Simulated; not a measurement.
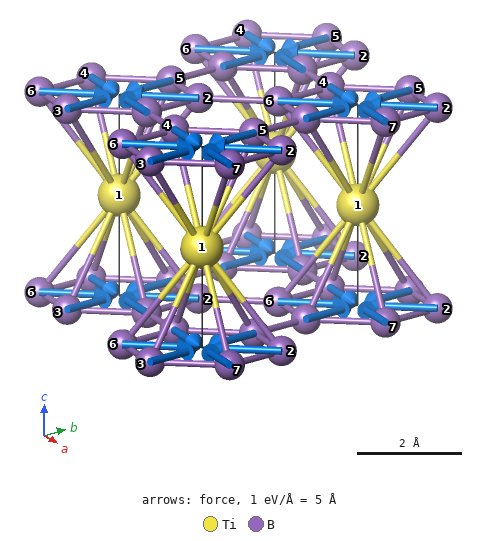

Starting geometry of solid TiB$_{6}$ (a generated structure, set up in P6/mmm) (coarse preliminary run) with the computed forces as blue arrows. A ball-and-stick model of the cell of the calculation, seen slightly off an axis.

Method: DFT PBE+D3(BJ), scalar-relativistic, plane waves, PAW.

The input:
```yaml
crystal:
  lattice:
    - [4.70173198, 0.0, 0.0]
    - [-2.35086599, 4.07181934, 0.0]
    - [0.0, 0.0, 3.99767246]
  atoms:
    - { symbol: Ti, position: [0.0, 0.0, 0.5] }
    - { symbol: B, position: [0.33333333, 0.33333333, 0.0] }
    - { symbol: B, position: [0.0, 0.66666667, 0.0] }
    - { symbol: B, position: [0.66666667, 0.0, 0.0] }
    - { symbol: B, position: [0.0, 0.33333333, 0.0] }
    - { symbol: B, position: [0.66666667, 0.66666667, 0.0] }
    - { symbol: B, position: [0.33333333, 0.0, 0.0] }
basis:
  ecutwfc: 420
kpoints:
  mp_grid: { grid: [6, 6, 4] }
hamiltonian:
  xc: pbe
  dispersion: d3bj
scf:
  occupations: { method: gaussian, width: 0.1 }
  lower_state_search: "off"
output:
  forces: true
  stress: true
  eigenvalues: true
relax:
  adjacent_minimum: "off"
  f_tol: 0.04
  max_steps: 70
  cell: { stress_tol: 0.4 }
```

Run as
```bash
dft run input.yaml --threads 1 --pin off --max-ram 2048MiB --backend cpu --events-out ev --progress --plain --runs-dir out
```

> Is this structure relaxed? If not, where do the atoms go?

It isn't relaxed: the largest force vector, on B atoms, is 0.28 eV/Å. Measured relative to the changing cell, the final displacements run against the starting forces (cosine between the two patterns −1.00). The largest moves relative to the cell, 0.069 Å, are those of B2, B3, B4, B5, B6 and B7. B2 goes along [1 1 0]. Ti stays in place. Cell: a = b 4.702 → 5.366 Å (+14.1 %), c 3.998 → 2.570 Å (−35.7 %). Volume −16.2 %. Near-neighbour distances that change, for instance: Ti1–Ti1 3.998 → 2.570 Å, B2–B5 1.567 → 1.858 Å, Ti1–B2 2.540 → 2.259 Å, B2–B6 1.567 → 1.650 Å. Bond angles that change, for instance: Ti1–B6–Ti1 103.8° → 69.3°, Ti1–B6–B2 128.1° → 145.3°, Ti1–B6–B3 72.0° → 65.7°. The space group stays P6/mmm (No. 191). After 13 accepted moves (16 points after the start) the energy has fallen by 2.622 eV per cell of the calculation. The largest force component goes from 0.28 to 0.0077 eV/Å. The pressure goes from 16.09 to 0.03 GPa. The line search rejected the trial step at point 10 of the run, counted from 0. At 2 points the geometry stayed and the basis and grid were re-selected for the new cell (energy shift of 62.0 meV per cell of the calculation at most each time).

Limits of the set-up: the k-point mesh may be coarse for a cell with partly filled bands.

The PBE+D3(BJ) cell relaxation behind this (7 atoms in its input) took 55 s on one thread of Intel Xeon Platinum 8259CL (Skylake/Cascade Lake), with a peak memory of 0.49 GiB. The host was shared, so the time is rough. The program was a development build.
